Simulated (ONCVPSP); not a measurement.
# Ni: generating and testing an ONCV potential

Task: generate the file, and judge it by its errors in other configurations, its logarithmic derivatives, its ghosts and its cutoff.

Method: ONCVPSP 4.0.1.1 (patched build), PBEsol, scalar-relativistic.

### Step 1. Settings

The settings as typed:

* element: nickel (Ni, Z = 28)
* type: optimised norm-conserving Vanderbilt (ONCV)
* frozen core: [Ar]
* valence charge: 10
* reference configuration: 3d8 4s2
* partial waves: 4s: rc 1.90 bohr, ncon 4, nbas 9, qcut 3 1/bohr, 1 projector; p scattering state at 0.12 Ha: rc 1.70 bohr, ncon 3, nbas 6, qcut 5.4 1/bohr, 2 projectors, debl 2.1 Ha; 3d: rc 1.25 bohr, ncon 4, nbas 9, qcut 11 1/bohr, 1 projector
* local potential: polynomial inside 0.90 bohr (lpopt 3, dvloc0 2 Ha)
* core correction: Teter function, fcfact 3.25, rcfact 1.25

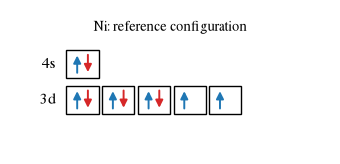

The outer shells as boxes. The arrows follow Hund's rule for the drawing; the calculation itself is spin-unpolarised.

The nodes and maxima of the atom's own shells, from an earlier all-electron run, set the scale for the radii.

All-electron outer shells of the reference configuration (PBEsol, scalar-relativistic, ld1.x):

```json
{"shell": "3p", "level (eV)": "-71.25", "outermost node (bohr)": "0.27", "outermost maximum (bohr)": "0.65"}
{"shell": "3d", "level (eV)": "-8.90", "outermost node (bohr)": "–", "outermost maximum (bohr)": "0.63"}
{"shell": "4s", "level (eV)": "-5.66", "outermost node (bohr)": "0.92", "outermost maximum (bohr)": "2.24"}
{"shell": "4p", "level (eV)": "-1.19", "outermost node (bohr)": "1.00", "outermost maximum (bohr)": "3.14"}
```

### Step 2. The generation run

File Ni.dat:

```
# ATOM AND REFERENCE CONFIGURATION
# atsym  z   nc   nv     iexc    psfile
  Ni 28.00    5    2  -116133      upf
#
#   n    l    f
    1    0    2.00
    2    0    2.00
    2    1    6.00
    3    0    2.00
    3    1    6.00
    3    2    8.00
    4    0    2.00
#
# PSEUDOPOTENTIAL AND OPTIMIZATION
# lmax
    2
#
#   l,   rc,      ep,       ncon, nbas, qcut
    0    1.90    0.00    4    9    3.00
    1    1.70    0.12    3    6    5.40
    2    1.25    0.00    4    9   11.00
#
# LOCAL POTENTIAL
# lloc, lpopt,  rc(5),   dvloc0
    4    3    0.90    2.00
#
# VANDERBILT-KLEINMAN-BYLANDER PROJECTORs
# l, nproj, debl
    0    1    2.60
    1    2    2.10
    2    1    2.10
#
# MODEL CORE CHARGE
# icmod, fcfact, rcfact
    3    3.25    1.25
#
# LOG DERIVATIVE ANALYSIS
# epsh1, epsh2, depsh
   -2.00    5.00    0.02
#
# OUTPUT GRID
# rlmax, drl
    6.00    0.01
#
# TEST CONFIGURATIONS
# ncnf
    4
# nvcnf
#   n    l    f
    2
    3    2    8.00
    4    0    1.00
#
    2
    3    2    8.00
    4    0    0.00
#
    2
    3    2    7.00
    4    0    0.00
#
    2
    3    2    8.50
    4    0    1.50
#
```

On the command line:

```
$ oncvpsp.x < Ni.dat > Ni.out
```

The output, Ni.out (without the consistency checks and plot data):

```text
ONCVPSP  (Optimized Norm-Conservinng Vanderbilt PSeudopotential)
scalar-relativistic version 4.0.1.1, modified

#   n    l    f        energy (Ha)
    1    0    2.00    -3.0150409E+02
    2    0    2.00    -3.6045957E+01
    2    1    6.00    -3.1022624E+01
    3    0    2.00    -4.0709978E+00
    3    1    6.00    -2.6185621E+00
    3    2    8.00    -3.2709799E-01
    4    0    2.00    -2.0809704E-01

Reference configufation results
  iterations    31
  all-electron total energy (Ha)   -1.51923584D+03

Begin loop to  construct optimized pseudo wave functions
and semi-local pseudopoentials for all angular momenta

Calculating optimized projector #   1

 for l=   0

    Fraction of norm inside rc  0.209253
    Optimizing pswf for qcut=   3.00 a_B^-1,  ecut=   4.49 Ha
    Residual kinetic energy error=  1.91D-03 Ha

    Energy error per electron        Cutoff
         Ha          eV             Ha
         0.01000     0.27211        3.01
         0.00100     0.02721        5.59
         0.00010     0.00272       33.23
         0.00001     0.00027       62.12

   Wellstate for l =  1  n =  4
     eigenvalue =   0.1200
     asymptotic potential =   0.6200
     half-point radius =  3.8008

   Wellstate for l =  1  n =  6
     eigenvalue =   2.2200
     asymptotic potential =   2.7200
     half-point radius =  4.2040

Calculating optimized projector #   1

 for l=   1

    Fraction of norm inside rc  0.115306
    Optimizing pswf for qcut=   5.40 a_B^-1,  ecut=  14.58 Ha
    Residual kinetic energy error=  3.62D-04 Ha

    Energy error per electron        Cutoff
         Ha          eV             Ha
         0.01000     0.27211        1.67
         0.00100     0.02721       11.86
         0.00010     0.00272       37.26
         0.00001     0.00027       79.80

Calculating optimized projector #   2

 for l=   1

    Fraction of norm inside rc  0.114698
    Optimizing pswf for qcut=   5.40 a_B^-1,  ecut=  14.58 Ha
    Residual kinetic energy error=  8.87D-03 Ha

    Energy error per electron        Cutoff
         Ha          eV             Ha
         0.01000     0.27211       14.16
         0.00100     0.02721       46.24
         0.00010     0.00272       75.97

Calculating optimized projector #   1

 for l=   2

    Fraction of norm inside rc  0.742202
    Optimizing pswf for qcut=  10.99 a_B^-1,  ecut=  60.37 Ha
    Residual kinetic energy error=  1.35D-04 Ha

    Energy error per electron        Cutoff
         Ha          eV             Ha
         0.01000     0.27211       46.47
         0.00100     0.02721       53.94
         0.00010     0.00272       65.94
         0.00001     0.00027      195.25

Construct Vanderbilt / Kleinmman-Bylander projectors

B matrix Hermiticity error, ll=   1
   1   2   -8.1454E-05

  Orthonormal projector coefficients -7.5492E+00  2.6296E+00

Model core correction analysis
  based on d2Exc/dn_idn_j

d2excae - all-electron derivatives

   -2.659900D-02   -6.760615D-03
   -6.759041D-03   -3.281334D-02

d2excps - pseudofunction derivatives with no core correction

   -4.594183D-02   -7.406417D-03
   -7.404754D-03   -3.321061D-02

rms 2nd derivative error    9.684224E-03

rmatch, rhocmatch    1.0081    5.7860

Teter function model core charge with specified parameters

d2excps - pseudofunction derivatives with core correction

   -3.759948D-02   -7.199031D-03
   -7.197405D-03   -3.321507D-02

rms 2nd derivative error    5.512630E-03

Pseudoatom total energy  -37.603214

Diagnostic tests using Vanderbilt-Kleinman-Bylander pseudopotentials
  1 or more projectors used as specified by nproj input data

   l    rcore       rmatch      e in        delta e   norm test  slope test

   0   1.9006610   1.9583692  -0.2080970  -0.0000003   1.0000011   0.9999946

   1   1.7066364   1.7584536   0.1200000  -0.0003419   1.0004464   1.0004464
run_diag: lschvkbbe ERROR   2   2   1  60  2.22000000E+00  1.94800000E+00
   1   1.7066364   1.7584536   2.2200000  -0.2720000   0.1640453   0.2311874

   2   1.2503915   1.2883561  -0.3270980  -0.0000050   0.9999980   1.0000084

 Testing for bound ghosts
   n   l    E NL Schr. Eq   E Basis Diag.   E Cutoff

       0                       -2.834620     71.95  WARNING - GHOST(-)
   1   0       -0.208097       -0.193021     71.95

       1                       -1.576532     51.86  WARNING - GHOST(-)
   2   1       -0.043807        0.050041     51.86

   3   2       -0.327103       -0.321771    220.38

 Testing for highly-localized positive-energy ghosts
       l    <radius>/rc     E Basis Diag.   E Cutoff

Test configuration 0

   n   l     f        eae           eps        diff
   1   0  2.0000 -301.50409289
   2   0  2.0000  -36.04595739
   2   1  6.0000  -31.02262425
   3   0  2.0000   -4.07099776
   3   1  6.0000   -2.61856205
   3   2  8.0000   -0.32709799   -0.32710300   -5.01D-06
   4   0  2.0000   -0.20809704   -0.20809737   -3.31D-07

    Total energies and differences
      AE_ref= -1.51923584D+03  AE_tst= -1.51923584D+03  dif=  0.00D+00
      PS_ref= -3.76032142D+01  PS_tst= -3.76032142D+01  dif=  2.34D-13
      PSP excitation error= -2.34D-13

Test configuration 1

   n   l     f        eae           eps        diff
   1   0  2.0000 -301.84076310
   2   0  2.0000  -36.37529413
   2   1  6.0000  -31.35257772
   3   0  2.0000   -4.40592003
   3   1  6.0000   -2.95400625
   3   2  8.0000   -0.65982914   -0.65783951    1.99D-03
   4   0  1.0000   -0.48425497   -0.48446825   -2.13D-04

    Total energies and differences
      AE_ref= -1.51923584D+03  AE_tst= -1.51889271D+03  dif=  3.43D-01
      PS_ref= -3.76032142D+01  PS_tst= -3.72599251D+01  dif=  3.43D-01
      PSP excitation error= -1.54D-04

Test configuration 2

   n   l     f        eae           eps        diff
   1   0  2.0000 -302.23184236
   2   0  2.0000  -36.75496809
   2   1  6.0000  -31.73320281
   3   0  2.0000   -4.79274460
   3   1  6.0000   -3.34120912
   3   2  8.0000   -1.04147512   -1.03559261    5.88D-03

    Total energies and differences
      AE_ref= -1.51923584D+03  AE_tst= -1.51825836D+03  dif=  9.77D-01
      PS_ref= -3.76032142D+01  PS_tst= -3.66257218D+01  dif=  9.77D-01
      PSP excitation error= -1.41D-05

Test configuration 3

psatom: WARNING lschvkbb convergence error n,l,iter=   1   0  50
ea(ii),et,emin,emax -1.124851E+00 -1.155627E+00 -1.155627E+00 -1.155627E+00
run_config: WARNING for fully non-local PS atom, stg. 1
 WARNING no output for configuration 4

Test configuration 4

   n   l     f        eae           eps        diff
   1   0  2.0000 -301.40471261
   2   0  2.0000  -35.93480983
   2   1  6.0000  -30.91262487
   3   0  2.0000   -3.97115707
   3   1  6.0000   -2.52138659
   3   2  8.5000   -0.24294996   -0.23997002    2.98D-03
   4   0  1.5000   -0.18565443   -0.18660602   -9.52D-04

    Total energies and differences
      AE_ref= -1.51923584D+03  AE_tst= -1.51927949D+03  dif= -4.37D-02
      PS_ref= -3.76032142D+01  PS_tst= -3.76457636D+01  dif= -4.25D-02
      PSP excitation error= -1.10D-03
```

It took 3.4 s on 1 thread of Neoverse-V1, shared host.

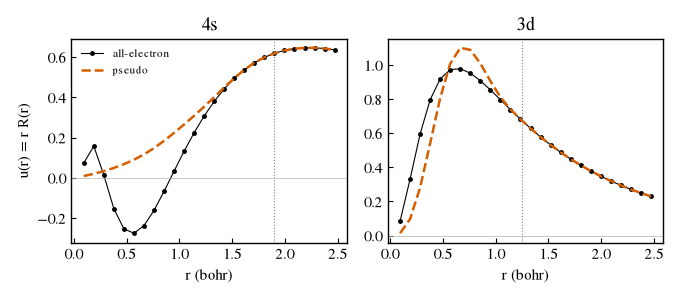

All-electron and pseudo partial waves (4s, 3d), with the matching radii dotted. The curves join 26 sampled radii, too few to resolve the innermost nodes.

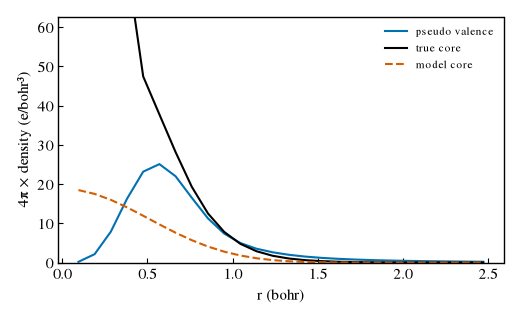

Valence density, true core and model core. The true core is left out near the nucleus, where the program caps it.

### Step 3. The configuration tests of the same run

1 test gave no usable energy difference (3d7 4s0).

Excitation and ionisation energies from 3d8 4s2, with the error of the potential.

```csv
valence configuration,charge,ΔE all-electron (eV),error AE − PS (meV)
3d8 4s1,+1,9.337,-4.2
3d8 4s0,+2,26.599,-0.4
3d8.5 4s1.5,0,-1.188,-30
```

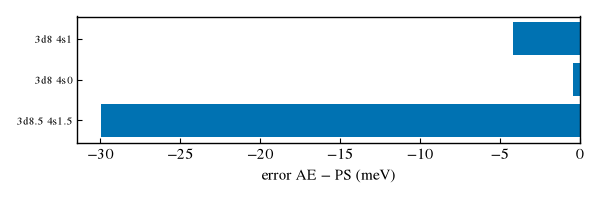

Error of the potential in each test configuration.

### Step 4. Scattering by logarithmic derivatives

Taken from the files of the generation run. The phase is arctan(r·R′/R) of the radial function R, unwrapped, with energies in Ha. A pole is an energy at which the radial function vanishes at the test radius. The pseudo phase is shifted by a multiple of π to meet the all-electron one at the reference energy. Levels narrower than the energy grid can be missing from the poles. The last column is the largest difference on the grid between −0.5 and +0.5 Ha.

```tsv
channel	radius (bohr)	reference (Ha)	poles AE	poles PS	window around the reference with phases within 0.05 rad (Ha)	largest difference near zero (rad)
s	1.92	-0.21	2.32	2.03	below 2.4	0.005
p	1.73	0.12	4.31	-1.53, 4.38	above -1.1	0.004
d	1.27	-0.33	0.67	0.71	below 2.0	0.006
```

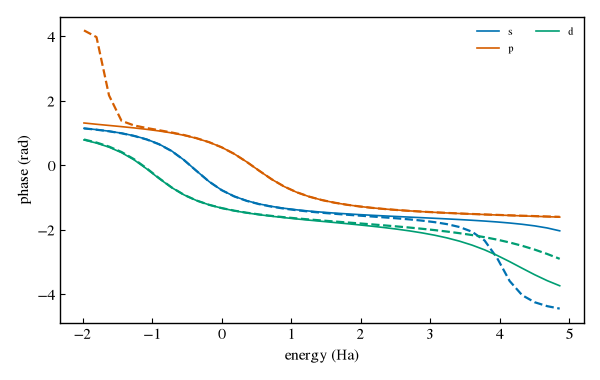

Phases by channel: all-electron solid, pseudo dashed.

### Step 5. Plane-wave cutoff and ghosts

From the same output: the cutoffs (Ha) at which the residual kinetic energy of the hardest occupied pseudo-wave falls to 1 and 0.1 mHa per electron are 54 Ha and 66 Ha.

The program's own ghost test: GHOST(-) flagged for s at -77.1 eV, p at -42.9 eV; no localised positive-energy state flagged.

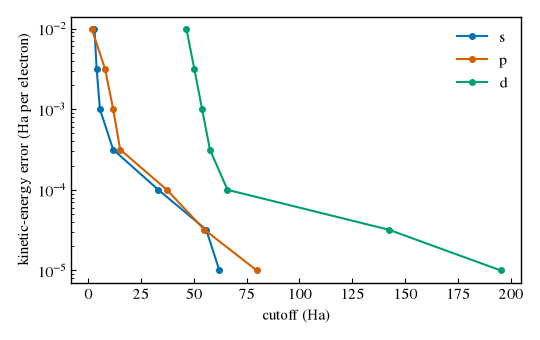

Convergence profile of the first projector's wave in each channel.

### Step 6. Results

| quantity | value |
| --- | --- |
| cutoffs for 1 and 0.1 mHa per electron, occupied waves | 54 Ha and 66 Ha |
| bound ghosts | s at -77.13 eV, p at -42.90 eV |
| GHOST(+) flags | none at low energy |
| largest test error (AE − PS) | -30 meV, for 3d8.5 4s1.5 (1 test unsolved) |
| largest phase difference near zero energy, channels read | 0.006 rad |
| rms error of d²Exc/dn², without and with the model core | 9.68 and 5.51 mHa |

In words: It has a bound ghost (s, p), a state that the atom doesn't have, and that rules the file out. By total energies transferability is fair where solved: the largest error is 30 meV on 1.2 eV, for 3d8.5 4s1.5. Of the tests 1 gave no usable energy difference, which is a warning in itself. The potential is hard: the looser tolerance needs 54 Ha. At the looser tolerance the 3d wave is the slowest; 4s needs 6 Ha. Near zero energy the phases of the channels with partial waves agree within 0.006 rad. The pseudo curves have a pole with no partner nearby in the atom's: p at -1.53 Ha.
